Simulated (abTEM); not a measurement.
# Mg₂Si along [001]: contrast against defocus

Mg₂Si in the cubic space group Fm3̄m, with a = 6.360 Å. Simulated picture (abTEM, multislice) for a parallel beam of 100 keV electrons through 13 Å of crystal, with a spherical aberration of 10 µm and a 35 mrad aperture. Underfocus counts as positive. On the right, the intensity at the marked columns in five pictures at separate settings of the focus.

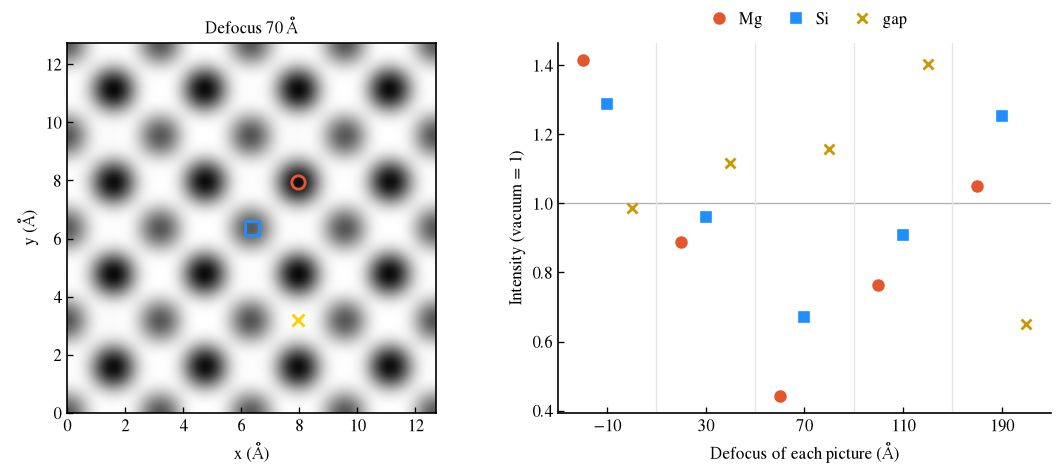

The Mg column is dark at a defocus of 70 Å (0.44 of the vacuum level) and bright at −10 Å (1.42). Whether atoms look dark or bright is a matter of focus, which is why such pictures are read beside a simulation. In the picture shown, the darkest of these places is the Mg column (0.44) and the brightest the gap (1.16).

Measured cost: 6.7 s on 1 thread of Arm Neoverse N1, shared host (abTEM, HRTEM image, Mg2Si).
